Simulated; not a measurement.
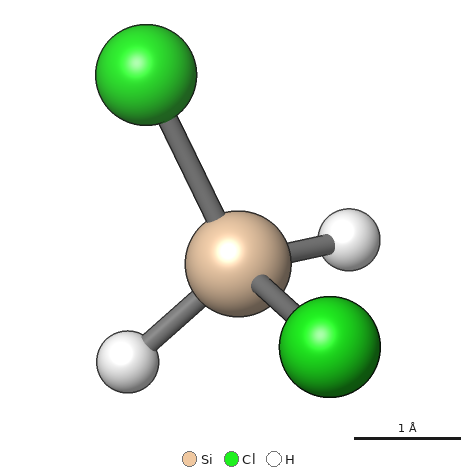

A ball-and-stick model of a molecule. Every bond is drawn as one stick, whatever its order.

> Which formula does it have?

Cl2H2Si, 5 atoms: 2 chlorine, 2 hydrogen and 1 silicon.

> How many sets of symmetry-equivalent atoms are there?

3: 1 Si, 2 Cl, 2 H.

> What is the point group of this geometry?

C2v.

> How many bonds of each kind are drawn?

2 Cl–Si, 2 Si–H. Sticks follow a distance rule.

More results for the same structure follow; atom numbers are the same in all pictures, views and colours differ. The geometry was computed by an optimisation with PBE0-D4/def2-TZVP.

**Electronic properties**

Method: RKS PBE0-D4/def2-TZVPP.

What does the calculation give?

- HOMO energy (Kohn–Sham orbital): −9.10 eV
- LUMO energy (Kohn–Sham orbital): 0.05 eV
- HOMO–LUMO gap: 9.15 eV

**Vibrations**

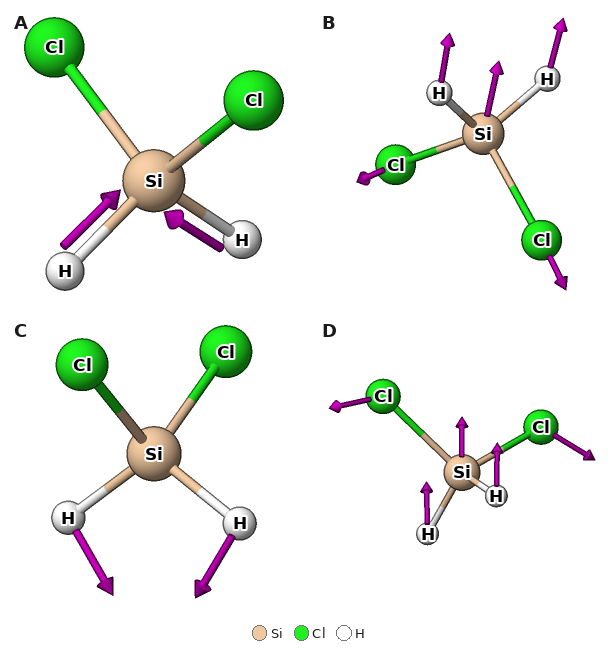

4 normal modes of one molecule or complex, as arrows. Harmonic vibrations computed with RKS PBE0-D4/def2-TZVP at a stationary point of the same level.

> Match the panels to the wavenumbers 185 cm⁻¹, 529 cm⁻¹, 950 cm⁻¹, 2269 cm⁻¹.

A: 2269 cm⁻¹, in-phase stretching of 2 Si–H bonds
B: 529 cm⁻¹, in-phase stretching of 2 Cl–Si bonds
C: 950 cm⁻¹, H–Si–H bending
D: 185 cm⁻¹, Cl–Si–Cl bending

**Charges**

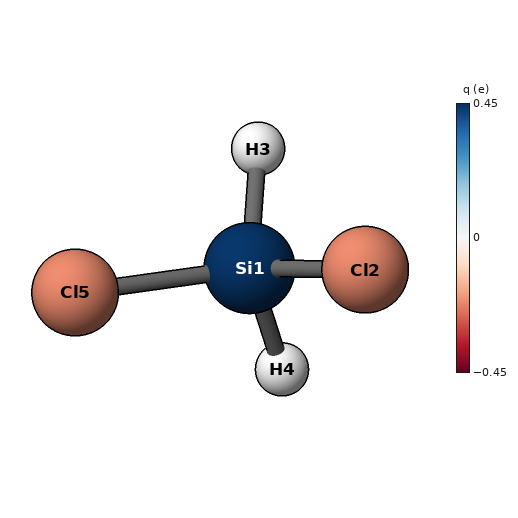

Atoms are coloured by their Mulliken charges. Level of theory: RKS PBE0-D4/def2-TZVP.

List the Mulliken charges.

```csv
atom,value (e)
Si1,0.44
Cl2,−0.22
H3,0.00
H4,0.00
Cl5,−0.22
```

Mulliken values depend strongly on the basis set and can even reverse the polarity of a bond.

Wall time of the runs with 5 atoms in the input: PBE0-D4/def2-TZVPP, 1.9 s; PBE0-D4/def2-TZVP relaxation, 4.6 s; PBE0-D4/def2-TZVP vibrational analysis, 34 s. They ran on 4 threads of Arm Neoverse N1. Launch command: `dft run in.yaml --threads 4 --pin off --events-out ev --progress --plain --max-ram 9574MiB`. This isn't a like-for-like benchmark. The hosts were shared, and the program was a development build.
